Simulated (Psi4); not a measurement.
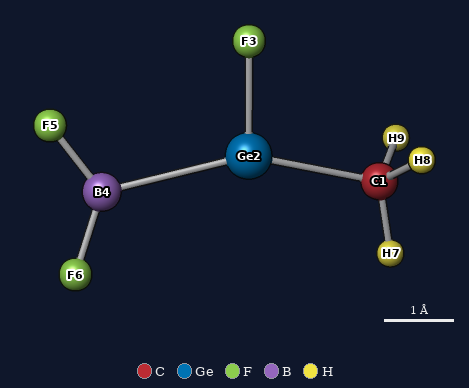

The structure (ball-and-stick view, seen at a tilt; atoms are numbered from 1 in the order of the input). Sticks mark near contacts.

## CH3BF3Ge (charge +1): excited-state calculation

System: CH3BF3Ge, charge +1.
Method: TDDFT (RPBE)/heavy-aug-cc-pVDZ, RKS (Psi4 1.11).

The geometry comes from this level: GFN2-xTB.

## Log
```
Psi4 1.11 release

   => Loading Basis Set <=

    Name: HEAVY-AUG-CC-PVDZ
    Role: ORBITAL
    Keyword: BASIS

         ---------------------------------------------------------
                                   SCF
                              RKS Reference
                        1 Threads,   1525 MiB Core
         ---------------------------------------------------------

  ==> Geometry <==

    Molecular point group: c1
    Full point group: C1

    Geometry (in Angstrom), charge = 1, multiplicity = 1:

       Center              X                  Y                   Z               Mass
    ------------   -----------------  -----------------  -----------------  -----------------
         C           -2.585058615224    -0.424890117286    -0.026156714156    12.000000000000
         GE          -0.629498615224     0.010099882714    -0.007006714156    73.921177761000
         F           -0.592278615224     1.738959882714    -0.026556714156    18.998403162730
         B            1.545641384776    -0.472980117286     0.022763285844    11.009305360000
         F            2.326551384776     0.532439882714     0.080653285844    18.998403162730
         F            1.919101384776    -1.692850117286    -0.019136714156    18.998403162730
         H           -2.760778615224    -1.501200117286    -0.081416714156     1.007825032230
         H           -3.021418615224     0.088379882714    -0.891556714156     1.007825032230
         H           -3.019658615224    -0.008310117286     0.890653285844     1.007825032230

  Running in c1 symmetry.

  Rotational constants: A =      0.14622  B =      0.04766  C =      0.03621 [cm^-1]
  Rotational constants: A =   4383.47086  B =   1428.90622  C =   1085.41406 [MHz]
  Nuclear repulsion =  431.116058451647575

  Charge       = 1
  Multiplicity = 1
  Electrons    = 72
  Nalpha       = 36
  Nbeta        = 36

  ==> Algorithm <==

  SCF Algorithm Type is DF.
  DIIS enabled.
  MOM disabled.
  Fractional occupation disabled.
  Guess Type is SAD.
  Energy threshold   = 1.00e-11
  Density threshold  = 1.00e-06
  Integral threshold = 1.00e-12

  ==> Primary Basis <==

  Basis Set: HEAVY-AUG-CC-PVDZ
    Blend: HEAVY-AUG-CC-PVDZ
    Number of shells: 68
    Number of basis functions: 166
    Number of Cartesian functions: 179
    Spherical Harmonics?: true
    Max angular momentum: 2

  ==> DFT Potential <==

   => LibXC <=

    Version 7.1.2

   => Composite Functional: RPBE <=

    RPBE GGA Exchange-Correlation Functional

    Deriv               =              1
    GGA                 =           TRUE
    Meta                =          FALSE

    Exchange Hybrid     =          FALSE
    MP2 Hybrid          =          FALSE

   => Exchange Functionals <=

    1.0000    XC_GGA_X_RPBE

   => Correlation Functionals <=

    1.0000     XC_GGA_C_PBE

   => LibXC Density Thresholds  <==

    XC_GGA_C_PBE:  1.00E-12
    XC_GGA_X_RPBE:  1.00E-15

   => Molecular Quadrature <=

    Radial Scheme          =       TREUTLER
    Pruning Scheme         =           NONE
    Nuclear Scheme         =       TREUTLER

    Blocking Scheme        =         OCTREE
    BS radius alpha        =              1
    Pruning alpha          =              1
    Radial Points          =             75
    Spherical Points       =            302
    Total Points           =         196288
    Total Blocks           =           1512
    Max Points             =            256
    Max Functions          =            166
    Weights Tolerance      =       1.00E-15

   => Loading Basis Set <=

    Name: DEF2-UNIVERSAL-JKFIT
    Role: JKFIT
    Keyword: DF_BASIS_SCF

  ==> Integral Setup <==

  DFHelper Memory: AOs need 0.149 GiB; user supplied 0.390 GiB.
  SCF_SUBTYPE=INCORE selected. In-core MEM_DF algorithm will be used.
  Using in-core AOs.

  ==> MemDFJK: Density-Fitted J/K Matrices <==

    J tasked:                   Yes
    K tasked:                    No
    wK tasked:                   No
    Memory [MiB]:               399
    Algorithm:                 Core
    Schwarz Cutoff:           1E-12
    Mask sparsity (%):       3.6217
    Fitting Condition:        1E-10

   => Auxiliary Basis Set <=

  Basis Set: DEF2-UNIVERSAL-JKFIT
    Blend: DEF2-UNIVERSAL-JKFIT
    Number of shells: 203
    Number of basis functions: 701
    Number of Cartesian functions: 888
    Spherical Harmonics?: true
    Max angular momentum: 5

  Cached 100.0% of DFT collocation blocks in 0.728 [GiB].

  Minimum eigenvalue in the overlap matrix is 2.0321226758E-04.
  Reciprocal condition number of the overlap matrix is 2.7243426789E-05.
    Using symmetric orthogonalization.

  ==> Pre-Iterations <==

  SCF Guess: Superposition of Atomic Densities via on-the-fly atomic UHF (no occupation information).

   -------------------------
    Irrep   Nso     Nmo
   -------------------------
     A        166     166
   -------------------------
    Total     166     166
   -------------------------

  ==> Iterations <==

                           Total Energy        Delta E     RMS |[F,P]|

   @DF-RKS iter SAD: -2437.38894156656715   -2.43739e+03   0.00000e+00
   @DF-RKS iter   1: -2440.28916263546171   -2.44029e+03   8.03217e-03 ADIIS+DIIS
   @DF-RKS iter   2: -2440.28916263546171    0.00000e+00   1.00120e-02 EDIIS+DIIS
   @DF-RKS iter   3: -2440.89804869460659   -6.08886e-01   2.87052e-03 EDIIS+DIIS
   @DF-RKS iter   4: -2440.99840631629013   -1.00358e-01   1.00281e-03 EDIIS+DIIS
   @DF-RKS iter   5: -2441.00064369780830   -2.23738e-03   8.93518e-04 ADIIS+DIIS
   @DF-RKS iter   6: -2441.00935617645428   -8.71248e-03   1.05164e-04 ADIIS+DIIS
   @DF-RKS iter   7: -2441.00949963103631   -1.43455e-04   4.18283e-05 DIIS
   @DF-RKS iter   8: -2441.00952507071906   -2.54397e-05   1.37049e-05 DIIS
   @DF-RKS iter   9: -2441.00952684850699   -1.77779e-06   5.14343e-06 DIIS
   @DF-RKS iter  10: -2441.00952703926350   -1.90757e-07   3.02263e-06 DIIS
   @DF-RKS iter  11: -2441.00952712299249   -8.37290e-08   1.10508e-06 DIIS
   @DF-RKS iter  12: -2441.00952713682909   -1.38366e-08   2.68404e-07 DIIS
   @DF-RKS iter  13: -2441.00952713738525   -5.56156e-10   1.54601e-07 DIIS
   @DF-RKS iter  14: -2441.00952713776542   -3.80169e-10   3.41381e-08 DIIS
   @DF-RKS iter  15: -2441.00952713778406   -1.86446e-11   8.17925e-09 DIIS
   @DF-RKS iter  16: -2441.00952713778406    0.00000e+00   8.05052e-09 Converged
  Energy and wave function converged.

  ==> Post-Iterations <==

   Electrons on quadrature grid:
      Ntotal   =   71.9999970665 ; deviation = -2.934e-06

    Orbital Energies [Eh]
    ---------------------

    Doubly Occupied:

       1A   -397.430380     2A    -49.503156     3A    -44.109124
       4A    -44.105845     5A    -44.104266     6A    -24.538819
       7A    -24.538363     8A    -24.496832     9A    -10.143599
      10A     -6.878558    11A     -6.288715    12A     -4.508079
      13A     -4.498896    14A     -4.492245    15A     -1.410735
      16A     -1.401525    17A     -1.396659    18A     -1.395264
      19A     -1.390247    20A     -1.372998    21A     -1.350773
      22A     -1.264337    23A     -0.855429    24A     -0.740146
      25A     -0.709811    26A     -0.698364    27A     -0.655076
      28A     -0.647488    29A     -0.597083    30A     -0.584939
      31A     -0.583095    32A     -0.582247    33A     -0.567803
      34A     -0.560031    35A     -0.552688    36A     -0.491896

    Virtual:

      37A     -0.359722    38A     -0.284549    39A     -0.233751
      40A     -0.225686    41A     -0.173936    42A     -0.137596
      43A     -0.116183    44A     -0.109805    45A     -0.099214
      46A     -0.091717    47A     -0.085902    48A     -0.080984
      49A     -0.080284    50A     -0.062532    51A     -0.050164
      52A     -0.041269    53A     -0.034856    54A     -0.016670
      55A     -0.013287    56A     -0.009662    57A     -0.003413
      58A     -0.001131    59A      0.026656    60A      0.038978
      61A      0.047989    62A      0.056845    63A      0.061503
      64A      0.065565    65A      0.068480    66A      0.080647
      67A      0.084095    68A      0.086815    69A      0.104938
      70A      0.123439    71A      0.141112    72A      0.143853
      73A      0.149089    74A      0.155476    75A      0.156268
      76A      0.166466    77A      0.176127    78A      0.197521
      79A      0.201956    80A      0.214505    81A      0.229690
      82A      0.233038    83A      0.249365    84A      0.268512
      85A      0.298584    86A      0.314905    87A      0.318739
      88A      0.327328    89A      0.345838    90A      0.377654
      91A      0.379904    92A      0.393049    93A      0.431032
      94A      0.448381    95A      0.479605    96A      0.494314
      97A      0.519728    98A      0.580520    99A      0.604563
     100A      0.635877   101A      0.662988   102A      0.674306
     103A      0.714402   104A      0.769846   105A      0.840039
     106A      0.851143   107A      0.870662   108A      0.883772
     109A      0.948982   110A      0.964306   111A      0.968703
     112A      1.045233   113A      1.062236   114A      1.069384
     115A      1.085064   116A      1.103590   117A      1.108235
     118A      1.111648   119A      1.120645   120A      1.124797
     121A      1.137721   122A      1.167152   123A      1.185444
     124A      1.188097   125A      1.210074   126A      1.225812
     127A      1.241431   128A      1.262896   129A      1.319157
     130A      1.360866   131A      1.395179   132A      1.426273
     133A      1.459000   134A      1.477579   135A      1.501309
     136A      1.542980   137A      1.546112   138A      1.646778
     139A      1.687621   140A      1.705543   141A      1.808074
     142A      1.930463   143A      1.934638   144A      1.995416
     145A      2.062563   146A      2.212095   147A      2.229069
     148A      2.240418   149A      2.309836   150A      2.695742
     151A      3.535840   152A      4.122654   153A      4.128625
     154A      4.135121   155A      4.156881   156A      4.157882
     157A      4.190341   158A      4.194065   159A      4.204934
     160A      4.222243   161A      4.250128   162A      4.263194
     163A      4.292815   164A      4.343920   165A      4.374930
     166A      4.412976

    Final Occupation by Irrep:
              A
    DOCC [    36 ]
    NA   [    36 ]
    NB   [    36 ]

  @DF-RKS Final Energy: -2441.00952713778861

   => Energetics <=

    Nuclear Repulsion Energy =            431.1160584516475751
    One-Electron Energy =               -4239.8775885802915582
    Two-Electron Energy =                1488.3296642210762002
    DFT Exchange-Correlation Energy =    -120.5776612302205137
    Empirical Dispersion Energy =           0.0000000000000000
    VV10 Nonlocal Energy =                  0.0000000000000000
    Total Energy =                      -2441.0095271377886093

Computation Completed

Properties will be evaluated at   0.000000,   0.000000,   0.000000 [a0]

Properties computed using the SCF density matrix

 Multipole Moments:

 ------------------------------------------------------------------------------------
     Multipole            Electronic (a.u.)      Nuclear  (a.u.)        Total (a.u.)
 ------------------------------------------------------------------------------------

 L = 1.  Multiply by 2.5417464519 to convert [e a0] to [Debye]
 Dipole X            :          5.9615481           -7.2708893           -1.3093411
 Dipole Y            :          0.5143581           -1.5216615           -1.0073033
 Dipole Z            :          0.0656587           -0.0661785           -0.0005198
 Magnitude           :                                                    1.6519789

 ------------------------------------------------------------------------------------

	total time  =         14 seconds =       0.23 minutes

******************************************************************************************
**********                               WARNING                                **********
**********       The names of excited state variables changed between 1.5       **********
**********     and 1.6. For a quick solution, remove the symmetry specifier     **********
**********   from the variable name. For full details, see 'Notes on Psivars'   **********
**********                        in the documentation.                         **********
******************************************************************************************

         ---------------------------------------------------------
                         TDSCF excitation energies
         ---------------------------------------------------------

  ==> Options <==

     Residual threshold  : 1.0000e-04
     Initial guess       : denominators
     Reference           : RHF
     Solver type         : RPA (Hamiltonian)

  ==> Requested Excitations <==

      8 singlet states with A symmetry

  ==> Seeking the lowest 8 singlet states with A symmetry

                        Generalized Hamiltonian Solver

  ==> Options <==

    Max number of iterations        = 60
    Eigenvector tolerance           = 1.0000e-04
    Max number of expansion vectors = 1600

  => Iterations <=
                              Max[D[value]]     Max[|R|]   # vectors
  HamiltonianSolver iter   1:   2.54278e-01  2.17424e-01     32
  HamiltonianSolver iter   2:   1.45441e-02  5.37419e-02     40
  HamiltonianSolver iter   3:   4.55046e-04  1.87645e-02     56
  HamiltonianSolver iter   4:   4.00569e-05  6.62803e-03     72
  HamiltonianSolver iter   5:   4.10286e-06  2.23212e-03     88
  HamiltonianSolver iter   6:   4.54133e-07  7.69108e-04    102
  HamiltonianSolver iter   7:   4.95546e-08  2.48766e-04    112
  HamiltonianSolver iter   8:   5.24554e-09  8.98937e-05    118      Converged

******************************************************************************************
**********                               WARNING                                **********
**********  Length-gauge rotatory strengths are **NOT** gauge-origin invariant  **********
******************************************************************************************

                                    Excitation Energy         Total Energy        Oscillator Strength             Rotatory Strength
     #   Sym: GS->ES (Trans)        au              eV              au          au (length)    au (velocity)    au (length)    au (velocity)
    ---- -------------------- --------------- --------------- --------------- --------------- --------------- --------------- ---------------
     1        A->A (1 A)       0.13961         3.79885        -2440.86992      0.0019          0.0019          0.0015          0.0015
     2        A->A (1 A)       0.19807         5.38974        -2440.81146      0.0023          0.0023          0.0008          0.0009
     3        A->A (1 A)       0.21234         5.77806        -2440.79719      0.0031          0.0031          0.0006          0.0006
     4        A->A (1 A)       0.21768         5.92342        -2440.79185      0.0085          0.0087          0.0008          0.0009
     5        A->A (1 A)       0.22450         6.10887        -2440.78503      0.0003          0.0003          0.0003          0.0003
     6        A->A (1 A)       0.23087         6.28239        -2440.77865      0.0111          0.0109         -0.0017         -0.0017
     7        A->A (1 A)       0.23662         6.43885        -2440.77290      0.0204          0.0199         -0.0004         -0.0004
     8        A->A (1 A)       0.24428         6.64726        -2440.76524      0.0061          0.0059          0.0006          0.0006

Contributing excitations and de-excitations
Only contributions with abs(coeff) > 1.00e-01 will be printed:

Excited State    1 (1 A):   0.13961 au   326.37 nm f = 0.0019
  Sums of squares: Xssq =  1.001720e+00; Yssq =  1.719606e-03; Xssq - Yssq =  1.000000e+00
     36a  ->  37a    -0.996896 (99.380%)

Excited State    2 (1 A):   0.19807 au   230.04 nm f = 0.0023
  Sums of squares: Xssq =  1.000794e+00; Yssq =  7.940433e-04; Xssq - Yssq =  1.000000e+00
     33a  ->  37a     0.139073 ( 1.934%)
     35a  ->  37a    -0.982669 (96.564%)

Excited State    3 (1 A):   0.21234 au   214.58 nm f = 0.0031
  Sums of squares: Xssq =  1.000531e+00; Yssq =  5.310691e-04; Xssq - Yssq =  1.000000e+00
     30a  ->  37a     0.213619 ( 4.563%)
     33a  ->  37a     0.962211 (92.585%)
     35a  ->  37a     0.111014 ( 1.232%)

Excited State    4 (1 A):   0.21768 au   209.31 nm f = 0.0085
  Sums of squares: Xssq =  1.003318e+00; Yssq =  3.317876e-03; Xssq - Yssq =  1.000000e+00
     32a  ->  37a    -0.408800 (16.712%)
     34a  ->  37a    -0.870818 (75.832%)
     36a  ->  38a    -0.203537 ( 4.143%)

Excited State    5 (1 A):   0.22450 au   202.96 nm f = 0.0003
  Sums of squares: Xssq =  1.000068e+00; Yssq =  6.793404e-05; Xssq - Yssq =  1.000000e+00
     30a  ->  37a     0.346744 (12.023%)
     31a  ->  37a     0.914051 (83.549%)
     32a  ->  37a     0.203694 ( 4.149%)

Excited State    6 (1 A):   0.23087 au   197.35 nm f = 0.0111
  Sums of squares: Xssq =  1.001227e+00; Yssq =  1.227447e-03; Xssq - Yssq =  1.000000e+00
     30a  ->  37a     0.904049 (81.730%)
     31a  ->  37a    -0.325753 (10.611%)
     33a  ->  37a    -0.214557 ( 4.603%)
     35a  ->  37a    -0.103237 ( 1.066%)

Excited State    7 (1 A):   0.23662 au   192.56 nm f = 0.0204
  Sums of squares: Xssq =  1.005342e+00; Yssq =  5.341912e-03; Xssq - Yssq =  1.000000e+00
     31a  ->  37a    -0.176247 ( 3.106%)
     32a  ->  37a     0.792393 (62.789%)
     34a  ->  37a    -0.444336 (19.743%)
     36a  ->  38a     0.315788 ( 9.972%)

Excited State    8 (1 A):   0.24428 au   186.52 nm f = 0.0061
  Sums of squares: Xssq =  1.001362e+00; Yssq =  1.362018e-03; Xssq - Yssq =  1.000000e+00
     29a  ->  37a     0.980828 (96.202%)
     36a  ->  39a     0.119463 ( 1.427%)

******************************************************************************************
**********                               WARNING                                **********
**********       The names of excited state variables changed between 1.5       **********
**********     and 1.6. For a quick solution, remove the symmetry specifier     **********
**********   from the variable name. For full details, see 'Notes on Psivars'   **********
**********                        in the documentation.                         **********
******************************************************************************************
```

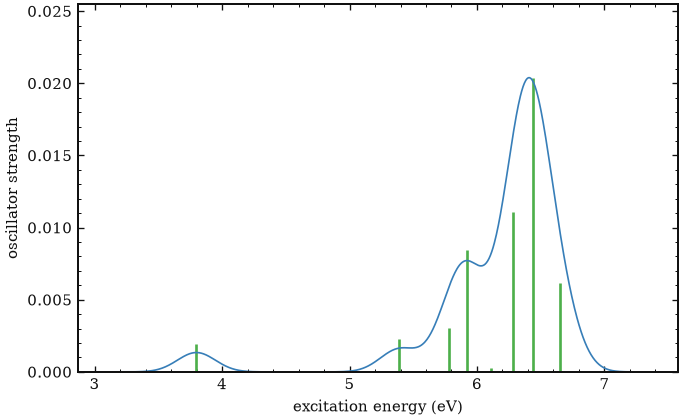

Computed excitations as sticks (degenerate states added up, dark ones marked on the axis), with a Gaussian envelope of 0.35 eV full width at half maximum, scaled to the tallest. Of the 8 states the lowest lies at 3.80 eV (f = 0.002); the strongest line is at 6.44 eV, or 193 nm (f = 0.020).

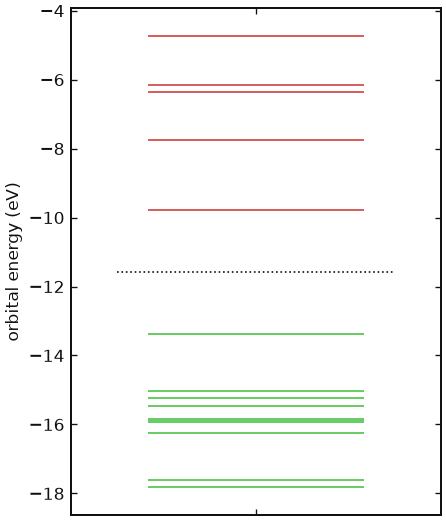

Orbital energies near the frontier; the dotted line parts filled from empty levels, and levels within 0.02 eV of each other stand side by side. Highest filled −13.39 eV, lowest empty −9.79 eV, 3.60 eV apart.

The run was set up as follows.

## Input (job.py)
```python
import psi4

psi4.set_memory(1600000000)
psi4.set_num_threads(1)
psi4.set_output_file('psi4.out', False)

mol = psi4.geometry("""
1 1
C     -1.827570    -0.232630    -0.019740
Ge     0.127990     0.202360    -0.000590
F      0.165210     1.931220    -0.020140
B      2.303130    -0.280720     0.029180
F      3.084040     0.724700     0.087070
F      2.676590    -1.500590    -0.012720
H     -2.003290    -1.308940    -0.075000
H     -2.263930     0.280640    -0.885140
H     -2.262170     0.183950     0.897070
units angstrom
symmetry c1
""")

options = {'basis': 'heavy-aug-cc-pVDZ', 'tdscf_states': 8, 'tdscf_tda': False, 'guess': 'sad', 'orbital_optimizer_package': 'ooo', 'e_convergence': 1e-11, 'maxiter': 80, 'df_basis_scf': 'def2-universal-jkfit'}
psi4.set_options(options)

e_tot = psi4.energy("td-rpbe")
print('E =', round(e_tot, 9))
for k, v in sorted(psi4.core.scalar_variables().items()):
    print(f'{k:45s} {v:18.10f}')
```

Run as:
```bash
python job.py
```

## Summary

- outcome: converged
- total energy: −2441.009527 hartree
- basis functions: 166
- HOMO: −13.39 eV
- LUMO: −9.79 eV
- lowest excitation: 3.80 eV
- hardware: 1 thread of Intel Xeon (Granite Rapids), 192 GiB of memory available, shared host
- wall time: 79 s
- peak memory: 1.2 GiB

Settings chosen away from the usual ones: guess set to sad; orbital_optimizer_package set to ooo; e_convergence set to 1e-11.
